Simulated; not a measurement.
# Phonon dispersion of Y₂CF₂

A single layer of Y₂CF₂ with a hexagonal cell, 5.0 Å from its lowest to its highest nuclei; a = 3.534 Å in the plane. The phonons were computed with PBEsol from force constants that density-functional perturbation theory gave on 4 × 4 × 1 wavevectors (a plane-wave cutoff of 420 eV and 12 × 12 × 1 k-points).

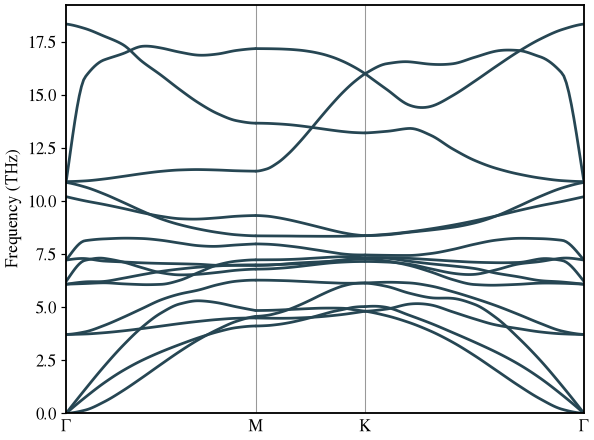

## Read from the plot

1. Where on the path does the highest frequency lie?
2. What is the highest frequency on the path, in THz and in meV?

## Answers

1. At Γ, at 18.33 THz.
2. 18.33 THz, which is 75.8 meV.

Measured cost: 6.6 min on 8 threads of Arm Neoverse V2, shared host (DFPT phonons, PBEsol, Y2CF2, 5 atoms, k-mesh 12×12×1, cutoff 420 eV, q-mesh 4×4×1).
